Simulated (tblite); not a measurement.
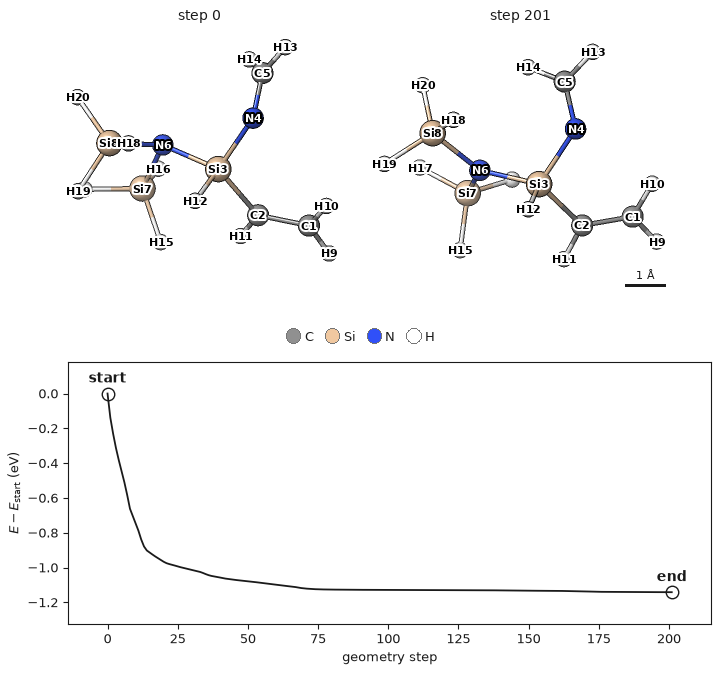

First and last geometry of a relaxation of C₃H₁₂N₂Si₃, with the history of the run. The picture is a ball-and-stick view, seen from a free direction.

The calculation used tblite, GFN2-xTB geometry optimisation, gas phase. 

**Read the history and describe the run.**

It converged. The energy falls by 1.141 eV in 201 geometry steps. The largest move after the best rigid fit is that of H14, 1.31 Å. Largest moves by element: H 1.31 Å, N 0.74 Å, C 0.56 Å, Si 0.44 Å. Some distances before and after: N6–Si8 1.808 → 1.740 Å, Si3–N6 1.802 → 1.752 Å, C2–Si3 1.833 → 1.875 Å, C1–C2 1.363 → 1.322 Å. Bond angles that change, for instance: Si3–N6–Si8 105.0° → 119.0°, Si7–N6–Si8 106.1° → 119.9°, C2–Si3–N4 115.2° → 106.2°. Among other motions, groups turn about Si3–N4 by about 35°, C2–Si3 by about 20°. The run took 2.2 s on 1 thread of Intel(R) Xeon(R) Platinum 8488C (shared host).
